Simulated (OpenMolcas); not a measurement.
Excited-state calculation of C₂H₃Al (part 1 of 4)

- system: C₂H₃Al, SMILES C#[C][AlH2]
- method: CASPT2/ANO-R1, sfX2C (OpenMolcas 26.06)

Some settings of this run were made unusual or wrong on purpose. The geometry comes from this level: PBE0-D4/def2-TZVP.

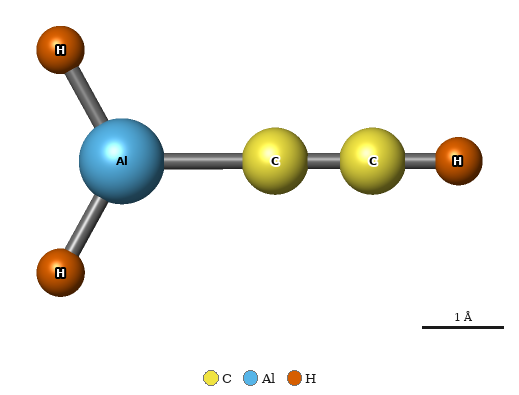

*The input geometry (ball-and-stick view, seen on its broad side). Sticks mark near contacts.*

Input
```
* C2H3Al CASPT2
>>> EXPORT MOLCAS_PRINT=2

&GATEWAY
 Coord
 6
 angstrom
 C       -0.792800      -1.637600      -0.298100
 C       -0.266100      -0.564200      -0.106200
 Al       0.564800       1.124200       0.195000
 H       -1.257000      -2.583100      -0.467400
 H        1.356700       1.804700      -0.990500
 H        0.436600       1.792000       1.621000
 Basis
 ANO-R1
 Group
 NoSym

&SEWARD

&RASSCF
 FileOrb
 $CurrDir/step2.RasOrb
 Spin
 1
 Nactel
 2 0 0
 Inactive
 13
 Ras2
 3
 CIRoot
 4 4 1
 OrbListing
 Nothing
 NRoots=3

&CASPT2
 Multistate
 all
```

Run as:
```bash
export MOLCAS_MEM=1860
pymolcas step14.inp > step14.log
```

What the program printed
```
--- Start Module: gateway ---

                                              &GATEWAY

                       available to each process: 1.9 GB of memory, 1 thread

++    Symmetry information:
      ---------------------

                    Character Table for C1

                             E
                    a        1  x, y, xy, Rz, z, xz, Ry, yz, Rx, I
--

++    Basis set information:
      ----------------------

      Basis set label: C.ANO-R...3S2P1D.

      Electronic valence basis set:
      ------------------
      Associated Effective Charge   6.000000 au
      Associated Actual Charge      6.000000 au
      Nuclear Model: Finite nucleus - Gaussian distribution
        Gaussian exponent, Xi/bohr**(-2):  6.80775E+08

      Shell  nPrim  nBasis  Cartesian Spherical Contaminant
         s      12       3        X
         p       7       2        X
         d       3       1                 X

      Basis set label: AL.ANO-R...4S3P1D.

      Electronic valence basis set:
      ------------------
      Associated Effective Charge  13.000000 au
      Associated Actual Charge     13.000000 au
      Nuclear Model: Finite nucleus - Gaussian distribution
        Gaussian exponent, Xi/bohr**(-2):  4.43360E+08

      Shell  nPrim  nBasis  Cartesian Spherical Contaminant
         s      16       4        X
         p      11       3        X
         d       7       1                 X

      Basis set label: H.ANO-R...2S1P.

      Electronic valence basis set:
      ------------------
      Associated Effective Charge   1.000000 au
      Associated Actual Charge      1.000000 au
      Nuclear Model: Finite nucleus - Gaussian distribution
        Gaussian exponent, Xi/bohr**(-2):  2.12482E+09

      Shell  nPrim  nBasis  Cartesian Spherical Contaminant
         s       7       2        X
         p       4       1        X
--

++    Molecular structure info:
      -------------------------

                    ************************************************
                    **** Cartesian Coordinates / bohr, angstrom ****
                    ************************************************

     Center  Label                x              y              z                     x              y              z
        1      C1              -1.498175      -3.094616      -0.563327             -0.792800      -1.637600      -0.298100
        2      C2              -0.502856      -1.066183      -0.200689             -0.266100      -0.564200      -0.106200
        3      AL3              1.067317       2.124430       0.368497              0.564800       1.124200       0.195000
        4      H4              -2.375386      -4.881352      -0.883258             -1.257000      -2.583100      -0.467400
        5      H5               2.563791       3.410389      -1.871774              1.356700       1.804700      -0.990500
        6      H6               0.825054       3.386389       3.063246              0.436600       1.792000       1.621000

                    ***************************************
                    *    InterNuclear Distances / bohr    *
                    ***************************************

               1 C1            2 C2            3 AL3           4 H4            5 H5            6 H6
    1 C1       0.000000
    2 C2       2.288384        0.000000
    3 AL3      5.889693        3.601310        0.000000
    4 H4       2.016006        4.304390        7.905699        0.000000
    5 H5       7.779890        5.677724        2.985287        9.701834        0.000000
    6 H6       7.781571        5.678206        2.985449        9.704290        5.232418        0.000000

                    *******************************************
                    *    InterNuclear Distances / angstrom    *
                    *******************************************

               1 C1            2 C2            3 AL3           4 H4            5 H5            6 H6
    1 C1       0.000000
    2 C2       1.210961        0.000000
    3 AL3      3.116691        1.905731        0.000000
    4 H4       1.066824        2.277785        4.183516        0.000000
    5 H5       4.116940        3.004522        1.579746        5.133990        0.000000
    6 H6       4.117830        3.004777        1.579832        5.135289        2.768877        0.000000

                    **************************************
                    *    Valence Bond Angles / degree    *
                    **************************************
                          Atom centers                 Phi
                      2 C2       1 C1       4 H4       179.98
                      5 H5       3 AL3      6 H6       122.41
--

            Nuclear Potential Energy             69.41046217 au

--- Stop Module: gateway /rc=_RC_ALL_IS_WELL_ ---

--- Start Module: seward ---

                                              &SEWARD

                       available to each process: 1.9 GB of memory, 1 thread

               SEWARD will generate:
                  Multipole Moment integrals up to order  2
                  Kinetic Energy integrals
                  Nuclear Attraction integrals (finite nuclei - Gaussian type)
                  One-Electron Hamiltonian integrals
                  Velocity integrals
                  Relativistic X2C integrals
                  Orbital angular momentum around (  0.1075   0.1726   0.0201 )
                  Velocity quadrupole around (  0.1075   0.1726   0.0201 )
                  Atomic mean-field integrals
                  Two-Electron Repulsion integrals

                   Integrals are discarded if absolute value <: 1.00E-14
                   Integral cutoff threshold is set to       <: 1.00E-16

            Nuclear Potential Energy             69.41046217 au

      Basis set specifications :
      Symmetry species         a
      Basis functions           61

--- Stop Module: seward /rc=_RC_ALL_IS_WELL_ ---
--- Module seward spent 5 seconds ---

--- Start Module: rasscf ---

                                              &RASSCF

                       available to each process: 1.9 GB of memory, 1 thread

      Header of the ONEINT file:
      --------------------------

      OrdInt status: non-squared

      Cartesian coordinates in angstrom:
      -----------------------------------------------------
      No.  Label        X            Y            Z
      -----------------------------------------------------
       1   C1        -0.79280000  -1.63760000  -0.29810000
       2   C2        -0.26610000  -0.56420000  -0.10620000
       3   AL3        0.56480000   1.12420000   0.19500000
       4   H4        -1.25700000  -2.58310000  -0.46740000
       5   H5         1.35670000   1.80470000  -0.99050000
       6   H6         0.43660000   1.79200000   1.62100000
      -----------------------------------------------------
      Nuclear repulsion energy =   69.41046217

++    Wave function specifications:
      -----------------------------

      Number of closed shell electrons          26
      Number of electrons in active shells       2
      Max number of holes in RAS1 space          0
      Max nr of electrons in RAS3 space          0
      Number of inactive orbitals               13
      Number of active orbitals                  3
      Number of secondary orbitals              45
      Spin quantum number                      0.0
      State symmetry                             1
--

++    Orbital specifications:
      -----------------------

      Symmetry species                           1
                                                 a
      Frozen orbitals                            0
      Inactive orbitals                         13
      Active orbitals                            3
      RAS1 orbitals                              0
      RAS2 orbitals                              3
      RAS3 orbitals                              0
      Secondary orbitals                        45
      Deleted orbitals                           0
      Number of basis functions                 61
--

++    CI expansion specifications:
      ----------------------------

      Number of CSFs                             6
      Number of spin combinations                6
      Number of determinants                     9
      Number of root(s) required                 4
      Root chosen for geometry opt.              4
      CI roots used                              1     2     3     4
      weights                                0.250 0.250 0.250 0.250
      highest root included in the CI            4
      max. size of the explicit Hamiltonian      6
--

++    Optimization specifications:
      ----------------------------

      RASSCF algorithm: Conventional
      Maximum number of macro iterations       200
      Maximum number of SX iterations          100
      Threshold for RASSCF energy            1.000E-08
      Threshold for max MO rotation          1.000E-01
      Threshold for max BLB element          1.000E-04
      Level shift parameter                  5.000E-01
      Make Quasi-Newton update
--

      The MO-coefficients are taken from the file:
      step2.RasOrb
      Title: RASSCF average (pseudo-natural) orbitals

      Total molecular charge    0.00

      ************************************************************************************************************************
      *                                            Wave function control section                                             *
      ************************************************************************************************************************

                                         RASSCF iterations: Energy and convergence statistics
                                         ----------------------------------------------------

          iter iter root      energy       change     param      element    value   shift minimum  type update hh:mm:ss
 Nr of preliminary CI iterations:   1
        1   1    3    0  -319.56435334    0.00E+00  -1.72E-05   12  16 1 -4.68E-06   0.42   0.00    SX    NO    0:00:00
        2   1    3    0  -319.56435334   -1.68E-10  -1.66E-05   12  16 1 -2.76E-06   0.42   0.00    SX    NO    0:00:00
        3   1    3    0  -319.56435334   -1.09E-10  -1.60E-05   16  17 1 -2.21E-06   0.42   0.00    SX    NO    0:00:00
        4   1    3    0  -319.56435334   -8.71E-11  -1.55E-05   16  17 1 -2.13E-06   0.42   0.00    SX    NO    0:00:00
      Convergence after  4 iterations
        5   1    3    0  -319.56435334   -7.74E-11  -1.55E-05   16  17 1 -2.05E-06   0.42   0.00    SX    NO    0:00:00

      ************************************************************************************************************************
                                                      Wave function printout:
                       occupation of active orbitals, and spin coupling of open shells (u,d: Spin up or down)
      ************************************************************************************************************************

      Note: transformation to natural orbitals
      has been made, which may change the order of the CSFs.

      printout of CI-coefficients larger than  0.05 for root  1
      energy=    -319.778017
      conf/sym  111     Coeff  Weight
             1  200   0.99976 0.99953

      printout of CI-coefficients larger than  0.05 for root  2
      energy=    -319.623101
      conf/sym  111     Coeff  Weight
             2  ud0   0.95808 0.91792
             3  u0d   0.28650 0.08208

      printout of CI-coefficients larger than  0.05 for root  3
      energy=    -319.495747
      conf/sym  111     Coeff  Weight
             2  ud0  -0.28650 0.08208
             3  u0d   0.95808 0.91792

      printout of CI-coefficients larger than  0.05 for root  4
      energy=    -319.360549
      conf/sym  111     Coeff  Weight
             4  020   0.97454 0.94974
             6  002  -0.22369 0.05004

      Natural orbitals and occupation numbers for root  1
      sym 1:   1.999051   0.000946   0.000002

      Natural orbitals and occupation numbers for root  2
      sym 1:   1.000003   0.999997   0.000000

      Natural orbitals and occupation numbers for root  3
      sym 1:   1.000002   0.000000   0.999998

      Natural orbitals and occupation numbers for root  4
      sym 1:   0.000453   1.899472   0.100075

      ************************************************************************************************************************
      *                                                    Final results                                                     *
      ************************************************************************************************************************

++    Final optimization conditions:
      ------------------------------

      Average CI energy                            -319.56435334
      RASSCF energy for state  4                   -319.36054874
      Super-CI energy                                -0.00000000
      RASSCF energy change                           -0.00000000
      Max change in MO coefficients               1.537E-05
      Max non-diagonal density matrix element    -1.546E-05
      Maximum BLB matrix element                 -2.053E-06
      (orbital pair  16,  17 in symmetry   1)
      Norm of electronic gradient            1.632E-01
--

      Final state energy(ies):
      ------------------------

::    RASSCF root number  1 Total energy:   -319.77801656
::    RASSCF root number  2 Total energy:   -319.62310060
::    RASSCF root number  3 Total energy:   -319.49574745
::    RASSCF root number  4 Total energy:   -319.36054874
      Von Neumann Entropy (Root   1) =  0.00593

      Mulliken population analysis for root number:  1
      -----------------------------------------------

++    Molecular charges:
      ------------------

      Mulliken charges per centre
      ---------------------------

                C1      C2      AL3     H4      H5      H6
      Total    6.1868  6.4897 11.9441  0.8931  1.2431  1.2432

      N-E     -0.1868 -0.4897  1.0559  0.1069 -0.2431 -0.2432

      Total electronic charge=   28.000000

      Total            charge=   -0.000000
--

      Expectation values of various properties for root number:  1
      -----------------------------------------------------------

++    Molecular properties:
      ---------------------

      Charge (e):
                      =   -0.0000
      Dipole Moment (debye):
      Origin of the operator (angstrom)=    0.0569    0.0913    0.0106
                   X=  3.1838E-01               Y=  6.4489E-01               Z=  1.1428E-01           Total=  7.2823E-01
      Quadrupole Moment (debye*angstrom):
      Origin of the operator (angstrom)=    0.0569    0.0913    0.0106
                  XX= -2.4431E+01              XY=  7.0648E-01              XZ=  2.5929E+00              YY= -2.2438E+01
                  YZ=  3.0065E-01              ZZ= -3.0856E+01
      In traceless form (debye*angstrom)
                  XX=  2.2160E+00              XY=  1.0597E+00              XZ=  3.8894E+00              YY=  5.2052E+00
                  YZ=  4.5098E-01              ZZ= -7.4212E+00
--

      LoProp population analysis for root number:  1
      -----------------------------------------------

++    LoProp analysis:
      ----------------

++    Static properties:
      ------------------

      LoProp Charges per center

                   C1       C2       AL3      H4       H5       H6
      Nuclear      6.0000   6.0000  13.0000   1.0000   1.0000   1.0000
      Electronic  -6.3906  -6.3586 -12.1913  -0.6642  -1.1976  -1.1976

      Total       -0.3906  -0.3586   0.8087   0.3358  -0.1976  -0.1976
--

      Natural Bond Order analysis for root number:  1
```

Run time: the OpenMolcas run behind this (6 atoms in its input) needed 12 s (wall time) on one thread of Intel Xeon Platinum 8259CL (Skylake/Cascade Lake). The host was shared with other jobs, which can slow a run.
